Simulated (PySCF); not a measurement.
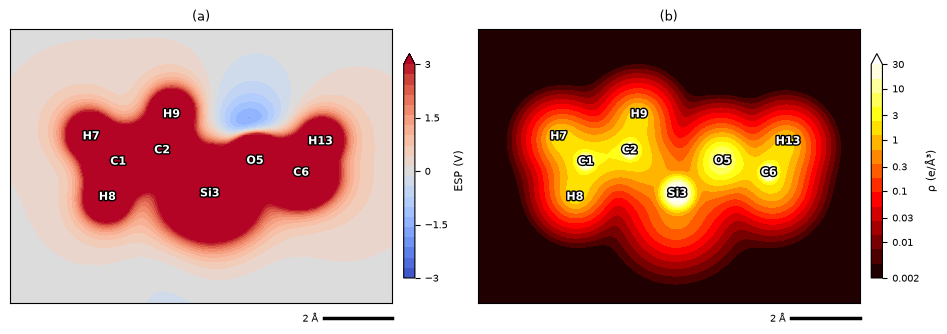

C3H8OSSi. (a) electrostatic potential; (b) electron density on the plane of atoms C2, C1 and H7.

Geometry: GFN2-xTB.

Level of theory: PBE0/pcSseg-1, SCF density, gas phase, non-relativistic in PySCF 2.14.0.

```xyz
14

C     2.7937   -0.0992    0.3160
C     1.5296   -0.2549    0.6727
Si    0.0943   -0.1586   -0.5267
S    -0.1601    1.8484   -1.3130
O    -1.1674   -0.5478    0.4127
C    -2.5333   -0.4652    0.1219
H     3.6070   -0.1521    1.0230
H     3.0732    0.0910   -0.7072
H     1.2957   -0.4462    1.7121
H     0.2055   -0.9460   -1.7474
H    -0.0572    2.4687   -0.1468
H    -2.8418   -1.3170   -0.4874
H    -3.0787   -0.4785    1.0657
H    -2.7613    0.4568   -0.4179
```

Question: Read the bonding off the picture.

Answer:
- Atoms in the plane: C, Si, O and H.
- C–C (1.32 Å): ρ at the midpoint is about 2.3 e/Å³.
- C–O (1.40 Å): the density is about 2.1 e/Å³ at the midpoint, with its minimum of 1.7 e/Å³ about 0.5 Å from C.
- Si–O (1.62 Å): the density is about 1.2 e/Å³ at the midpoint.
- C–Si (1.87 Å): the density is about 0.97 e/Å³ at the midpoint.
- C–H (1.08 Å): the density is about 2 e/Å³ at the midpoint.
- Outside the dense part of the molecule the potential is most negative (−1.6 V) near O5.

The PBE0/pcSseg-1 NMR shielding run behind this (14 atoms in its input) took 62 s of wall time on one thread of Intel Xeon at 2.5 GHz, with a peak memory of 0.72 GiB. The host was shared with other jobs.
